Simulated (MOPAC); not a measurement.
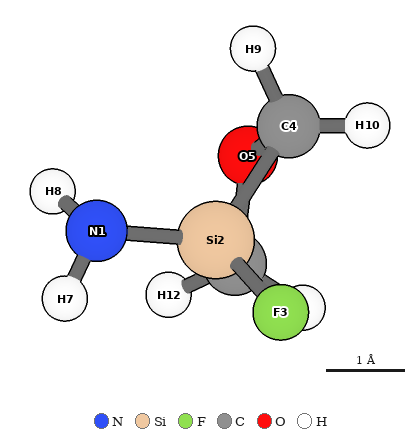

**Figure 1.** The structure (ball-and-stick view, seen at a tilt; atoms are numbered from 1 in the order of the input). Bond lengths as drawn: C–H 1.02 to 1.15 Å, C–O 1.42 to 1.51 Å, C–Si 1.85 to 1.88 Å, F–Si 1.56 Å, H–N 0.97 to 1.06 Å and N–Si 1.66 Å.

## C2H6FNOSi: energy and gradient calculation

C2H6FNOSi, computed with PM6, closed shell (MOPAC 23.2.5).

The geometry: force field.

Input file (calc.mop):
```
PM6 1SCF BONDS GRADIENTS DISP AUX(PRECISION=6) THREADS=1
C2H6FNOSi, PM6

N     -0.889900 1    -0.646800 1     1.657700 1
Si     0.300700 1    -0.399100 1     0.524400 1
F      1.522100 1    -1.301300 1     0.879600 1
C      0.749700 1     1.299300 1    -0.131100 1
O     -0.211500 1     1.045200 1    -1.266100 1
C     -0.129600 1    -0.377300 1    -1.275800 1
H     -1.124100 1    -1.588600 1     1.744300 1
H     -1.745100 1    -0.138300 1     1.291400 1
H      0.339200 1     2.147000 1     0.523200 1
H      1.701300 1     1.478000 1    -0.441100 1
H      0.632200 1    -0.735400 1    -1.948600 1
H     -1.068200 1    -0.838000 1    -1.523900 1
```

Machine: 1 thread of Arm Neoverse N1, 90 GiB of memory available, shared host.

Command:
```bash
mopac calc.mop
```

Log:
```
MOPAC v23.2.5
PM6 CALCULATION RESULTS

 *  PM6        - The PM6 Hamiltonian to be used
 *  1SCF       - DO 1 SCF AND THEN STOP
 *  THREADS=1  - MULTI-THREADING NOT USED
 *  AUX        - OUTPUT AUXILIARY INFORMATION
 *  GRADIENTS  - ALL GRADIENTS TO BE PRINTED
 *  DISP       - PRINT DISPERSION AND HYDROGEN BOND ENERGIES
 *  BONDS      - FINAL BOND-ORDER MATRIX TO BE PRINTED
PM6 1SCF BONDS GRADIENTS DISP AUX(PRECISION=6) THREADS=1
 C2H6FNOSi, PM6

   ATOM   CHEMICAL          X               Y               Z
  NUMBER   SYMBOL      (ANGSTROMS)     (ANGSTROMS)     (ANGSTROMS)

     1       N         -0.88990000  *  -0.64680000  *   1.65770000  *
     2      Si          0.30070000  *  -0.39910000  *   0.52440000  *
     3       F          1.52210000  *  -1.30130000  *   0.87960000  *
     4       C          0.74970000  *   1.29930000  *  -0.13110000  *
     5       O         -0.21150000  *   1.04520000  *  -1.26610000  *
     6       C         -0.12960000  *  -0.37730000  *  -1.27580000  *
     7       H         -1.12410000  *  -1.58860000  *   1.74430000  *
     8       H         -1.74510000  *  -0.13830000  *   1.29140000  *
     9       H          0.33920000  *   2.14700000  *   0.52320000  *
    10       H          1.70130000  *   1.47800000  *  -0.44110000  *
    11       H          0.63220000  *  -0.73540000  *  -1.94860000  *
    12       H         -1.06820000  *  -0.83800000  *  -1.52390000  *

          CARTESIAN COORDINATES

    NO.       ATOM           X           Y           Z

     1         N         -0.8899     -0.6468      1.6577
     2        Si          0.3007     -0.3991      0.5244
     3         F          1.5221     -1.3013      0.8796
     4         C          0.7497      1.2993     -0.1311
     5         O         -0.2115      1.0452     -1.2661
     6         C         -0.1296     -0.3773     -1.2758
     7         H         -1.1241     -1.5886      1.7443
     8         H         -1.7451     -0.1383      1.2914
     9         H          0.3392      2.1470      0.5232
    10         H          1.7013      1.4780     -0.4411
    11         H          0.6322     -0.7354     -1.9486
    12         H         -1.0682     -0.8380     -1.5239

           Empirical Formula: C2 H6 N O Si F  =    12 atoms

      MOLECULAR POINT GROUP   :   C1

      RHF CALCULATION, NO. OF DOUBLY OCCUPIED LEVELS = 18

 -------------------------------------------------------------------------------
 PM6 1SCF BONDS GRADIENTS DISP AUX(PRECISION=6) THREADS=1
 C2H6FNOSi, PM6

     1SCF WAS SPECIFIED, SO BFGS WAS NOT USED
     SCF FIELD WAS ACHIEVED

                              PM6 CALCULATION

          FINAL HEAT OF FORMATION =       -109.76658 KCAL/MOL =    -459.26337 KJ/MOL

          TOTAL ENERGY            =     -30963.13754 KCAL/MOL = ELECTRONIC ENERGY + CORE-CORE REPULSION
          ENERGY OF ATOMS         =      30853.37096 KCAL/MOL
                              SUM =       -109.76658 KCAL/MOL
          DISPERSION ENERGY       =          0.00000 KCAL/MOL
                              SUM =       -109.76658 KCAL/MOL = FINAL HEAT OF FORMATION

          TOTAL ENERGY            =      -1342.68872 EV
          ELECTRONIC ENERGY       =      -4335.19700 EV
          CORE-CORE REPULSION     =       2992.50827 EV
          COSMO AREA              =        125.09 SQUARE ANGSTROMS
          COSMO VOLUME            =        116.50 CUBIC ANGSTROMS

          GRADIENT NORM           =        162.88677          =       47.02136 PER ATOM
          IONIZATION POTENTIAL    =          9.391032 EV
          HOMO LUMO ENERGIES (EV) =         -9.391 -0.070
          NO. OF FILLED LEVELS    =         18
          MOLECULAR WEIGHT        =        107.1594         POINT GROUP:  C1

          MOLECULAR DIMENSIONS (Angstroms)

            Atom       Atom       Distance
            H    10    H     7     4.70775
            H    11    H     9     3.76784
            F     3    H    12     3.41773

          SCF CALCULATIONS        =          1

          WALL-CLOCK TIME         =      0.020 SECONDS
          COMPUTATION TIME        =      0.019 SECONDS

          LARGEST ATOMIC GRADIENTS

          Atom     Label                     Cartesian Gradients           Cartesian Coordinates       |Gradient|
                                           X          Y          Z        X          Y          Z

             4       C                  58.563    -18.912    -54.467    0.74970    1.29930   -0.13110     82.182
             2      Si                 -71.226    -17.513     27.021    0.30070   -0.39910    0.52440     78.166
             6       C                  16.911     55.411      2.480   -0.12960   -0.37730   -1.27580     57.987
             1       N                  47.105    -20.816     10.000   -0.88990   -0.64680    1.65770     52.461
            10       H                 -41.202    -12.406     20.682    1.70130    1.47800   -0.44110     47.741
             7       H                  13.656     31.429    -25.114   -1.12410   -1.58860    1.74430     42.485
             5       O                 -18.001    -32.207    -13.595   -0.21150    1.04520   -1.26610     39.321
             9       H                  -6.239     10.250     22.429    0.33920    2.14700    0.52320     25.437
            12       H                  18.355     -1.196     13.600   -1.06820   -0.83800   -1.52390     22.875
             8       H                  -2.640      0.828    -19.219   -1.74510   -0.13830    1.29140     19.417

       FINAL  POINT  AND  DERIVATIVES

   PARAMETER     ATOM    TYPE            VALUE        GRADIENT
      1          1  N    CARTESIAN X    -0.889900     47.104720  KCAL/ANGSTROM
      2          1  N    CARTESIAN Y    -0.646800    -20.816108  KCAL/ANGSTROM
      3          1  N    CARTESIAN Z     1.657700     10.000260  KCAL/ANGSTROM
      4          2 Si    CARTESIAN X     0.300700    -71.226061  KCAL/ANGSTROM
      5          2 Si    CARTESIAN Y    -0.399100    -17.513477  KCAL/ANGSTROM
      6          2 Si    CARTESIAN Z     0.524400     27.020651  KCAL/ANGSTROM
      7          3  F    CARTESIAN X     1.522100     -2.942495  KCAL/ANGSTROM
      8          3  F    CARTESIAN Y    -1.301300      2.176054  KCAL/ANGSTROM
      9          3  F    CARTESIAN Z     0.879600      2.154787  KCAL/ANGSTROM
     10          4  C    CARTESIAN X     0.749700     58.562947  KCAL/ANGSTROM
     11          4  C    CARTESIAN Y     1.299300    -18.911515  KCAL/ANGSTROM
     12          4  C    CARTESIAN Z    -0.131100    -54.466741  KCAL/ANGSTROM
     13          5  O    CARTESIAN X    -0.211500    -18.000620  KCAL/ANGSTROM
     14          5  O    CARTESIAN Y     1.045200    -32.207325  KCAL/ANGSTROM
     15          5  O    CARTESIAN Z    -1.266100    -13.594861  KCAL/ANGSTROM
     16          6  C    CARTESIAN X    -0.129600     16.911182  KCAL/ANGSTROM
     17          6  C    CARTESIAN Y    -0.377300     55.410958  KCAL/ANGSTROM
     18          6  C    CARTESIAN Z    -1.275800      2.480399  KCAL/ANGSTROM
     19          7  H    CARTESIAN X    -1.124100     13.655550  KCAL/ANGSTROM
     20          7  H    CARTESIAN Y    -1.588600     31.429170  KCAL/ANGSTROM
     21          7  H    CARTESIAN Z     1.744300    -25.114414  KCAL/ANGSTROM
     22          8  H    CARTESIAN X    -1.745100     -2.639900  KCAL/ANGSTROM
     23          8  H    CARTESIAN Y    -0.138300      0.828110  KCAL/ANGSTROM
     24          8  H    CARTESIAN Z     1.291400    -19.218944  KCAL/ANGSTROM
     25          9  H    CARTESIAN X     0.339200     -6.239301  KCAL/ANGSTROM
     26          9  H    CARTESIAN Y     2.147000     10.250157  KCAL/ANGSTROM
     27          9  H    CARTESIAN Z     0.523200     22.428675  KCAL/ANGSTROM
     28         10  H    CARTESIAN X     1.701300    -41.201626  KCAL/ANGSTROM
     29         10  H    CARTESIAN Y     1.478000    -12.405890  KCAL/ANGSTROM
     30         10  H    CARTESIAN Z    -0.441100     20.681950  KCAL/ANGSTROM
     31         11  H    CARTESIAN X     0.632200    -12.338969  KCAL/ANGSTROM
     32         11  H    CARTESIAN Y    -0.735400      2.955717  KCAL/ANGSTROM
     33         11  H    CARTESIAN Z    -1.948600     14.028726  KCAL/ANGSTROM
     34         12  H    CARTESIAN X    -1.068200     18.354574  KCAL/ANGSTROM
     35         12  H    CARTESIAN Y    -0.838000     -1.195852  KCAL/ANGSTROM
     36         12  H    CARTESIAN Z    -1.523900     13.599511  KCAL/ANGSTROM

   ATOM   CHEMICAL          X               Y               Z
  NUMBER   SYMBOL      (ANGSTROMS)     (ANGSTROMS)     (ANGSTROMS)

     1       N         -0.88990000  *  -0.64680000  *   1.65770000  *
     2      Si          0.30070000  *  -0.39910000  *   0.52440000  *
     3       F          1.52210000  *  -1.30130000  *   0.87960000  *
     4       C          0.74970000  *   1.29930000  *  -0.13110000  *
     5       O         -0.21150000  *   1.04520000  *  -1.26610000  *
     6       C         -0.12960000  *  -0.37730000  *  -1.27580000  *
     7       H         -1.12410000  *  -1.58860000  *   1.74430000  *
     8       H         -1.74510000  *  -0.13830000  *   1.29140000  *
     9       H          0.33920000  *   2.14700000  *   0.52320000  *
    10       H          1.70130000  *   1.47800000  *  -0.44110000  *
    11       H          0.63220000  *  -0.73540000  *  -1.94860000  *
    12       H         -1.06820000  *  -0.83800000  *  -1.52390000  *

                             CARTESIAN COORDINATES

   1    N       -0.889900000    -0.646800000     1.657700000
   2   Si        0.300700000    -0.399100000     0.524400000
   3    F        1.522100000    -1.301300000     0.879600000
   4    C        0.749700000     1.299300000    -0.131100000
   5    O       -0.211500000     1.045200000    -1.266100000
   6    C       -0.129600000    -0.377300000    -1.275800000
   7    H       -1.124100000    -1.588600000     1.744300000
   8    H       -1.745100000    -0.138300000     1.291400000
   9    H        0.339200000     2.147000000     0.523200000
  10    H        1.701300000     1.478000000    -0.441100000
  11    H        0.632200000    -0.735400000    -1.948600000
  12    H       -1.068200000    -0.838000000    -1.523900000

           Empirical Formula: C2 H6 N O Si F  =    12 atoms

      MOLECULAR POINT GROUP   :   C1

                  EIGENVALUES
 -40.84183 -31.47478 -30.57578 -24.18695 -23.22046 -17.51817 -17.23302 -16.11417
 -15.92807 -15.56671 -15.27409 -15.19471 -14.64452 -13.45406 -11.59340 -10.75752
 -10.16988  -9.39103  -0.07033   0.86252   1.09417   1.24266   1.38576   2.05739
   2.88666   3.55504   3.71602   4.06594   4.22966   5.17322   5.60218   5.85867
   6.26896   6.35064   6.71821

              NET ATOMIC CHARGES AND DIPOLE CONTRIBUTIONS

  ATOM NO.   TYPE          CHARGE      No. of ELECS.   s-Pop       p-Pop       d-Pop
    1          N          -0.500163        5.5002     1.53218     3.96798
    2         Si           0.533883        3.4661     1.01257     1.15395     1.29960
    3          F          -0.265612        7.2656     1.92623     5.33938
    4          C          -0.243076        4.2431     1.11489     3.12818
    5          O          -0.345333        6.3453     1.87494     4.47039
    6          C          -0.243921        4.2439     1.09311     3.15081
    7          H           0.239744        0.7603     0.76026
    8          H           0.253805        0.7462     0.74619
    9          H           0.148360        0.8516     0.85164
   10          H           0.142909        0.8571     0.85709
   11          H           0.145798        0.8542     0.85420
   12          H           0.133605        0.8664     0.86640
 DIPOLE           X         Y         Z       TOTAL
 POINT-CHG.    -1.661    -1.124     1.298     2.389
 HYBRID        -0.258    -0.086    -0.662     0.716
 SUM           -1.919    -1.211     0.636     2.357

          ATOMIC ORBITAL ELECTRON POPULATIONS

     Atom    s        px        py        pz      x^2-y^2     xz        z^2       yz        xy
    1  N   1.53218   1.24430   1.19566   1.52802
    2 Si   1.01257   0.33385   0.39032   0.42977   0.26338   0.26667   0.35718   0.15094   0.26144
    3  F   1.92623   1.70679   1.78003   1.85255
    4  C   1.11489   0.99476   1.21317   0.92025
    5  O   1.87494   1.67725   1.25528   1.53786
    6  C   1.09311   1.12823   0.81927   1.20331
    7  H   0.76026
    8  H   0.74619
    9  H   0.85164
   10  H   0.85709
   11  H   0.85420
   12  H   0.86640

          BONDING CONTRIBUTION OF EACH M.O.

  0.3314  1.5638  1.4026  1.9378  1.2631  1.9176  1.5563  1.3162  1.2160  1.1694
  1.1813  1.1219  1.5664  1.9799  1.2841  1.1641  1.8616  0.9361 -1.0430 -0.4607
 -0.6470 -0.7441 -0.9552 -1.5871 -1.5605 -1.6409 -1.5699 -1.8246 -1.4327 -1.7580
 -1.9194 -1.9401 -1.8051 -1.9389 -1.9425

            (VALENCIES)   BOND ORDERS

     1  N     (3.171)     2 Si 1.349     7  H 0.891     8  H 0.872     6  C 0.022     4  C 0.017     3  F 0.012

     2 Si     (4.822)     1  N 1.349     3  F 1.194     4  C 0.972     6  C 0.968     5  O 0.155     8  H 0.056
                          7  H 0.047    11  H 0.024     9  H 0.021    10  H 0.019    12  H 0.017

     3  F     (1.236)     2 Si 1.194     1  N 0.012     6  C 0.011     4  C 0.010

     4  C     (3.836)     2 Si 0.972    10  H 0.950     9  H 0.945     5  O 0.908     6  C 0.020     1  N 0.017
                          3  F 0.010

     5  O     (2.043)     6  C 0.946     4  C 0.908     2 Si 0.155    11  H 0.012

     6  C     (3.865)     2 Si 0.968    12  H 0.949     5  O 0.946    11  H 0.939     1  N 0.022     4  C 0.020
                          3  F 0.011

     7  H     (0.943)     1  N 0.891     2 Si 0.047

     8  H     (0.936)     1  N 0.872     2 Si 0.056

     9  H     (0.978)     4  C 0.945     2 Si 0.021

    10  H     (0.980)     4  C 0.950     2 Si 0.019

    11  H     (0.979)     6  C 0.939     2 Si 0.024     5  O 0.012

    12  H     (0.982)     6  C 0.949     2 Si 0.017

 *                    *
 * JOB ENDED NORMALLY *
 *                    *

 TOTAL JOB TIME:             0.03 SECONDS

 == MOPAC DONE ==
```

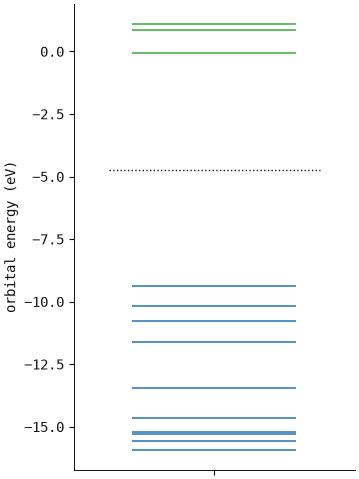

**Figure 2.** Orbital energies near the frontier; the dotted line parts filled from empty levels, and levels within 0.02 eV of each other stand side by side. Highest filled −9.39 eV, lowest empty −0.07 eV, 9.32 eV apart.

Key numbers:

| quantity | value |
| --- | --- |
| outcome | converged |
| total energy | −49.342900 hartree |
| dispersion energy | 0.000000 hartree |
| heat of formation | −109.77 kcal/mol |
| basis functions | 35 |
| largest force | 3.564 eV/Å |
| HOMO | −9.39 eV |
| LUMO | −0.07 eV |
| dipole moment | 2.36 D |
| peak memory | 0.12 GiB |

Remarks:

MOPAC's energies along a path are heats of formation.
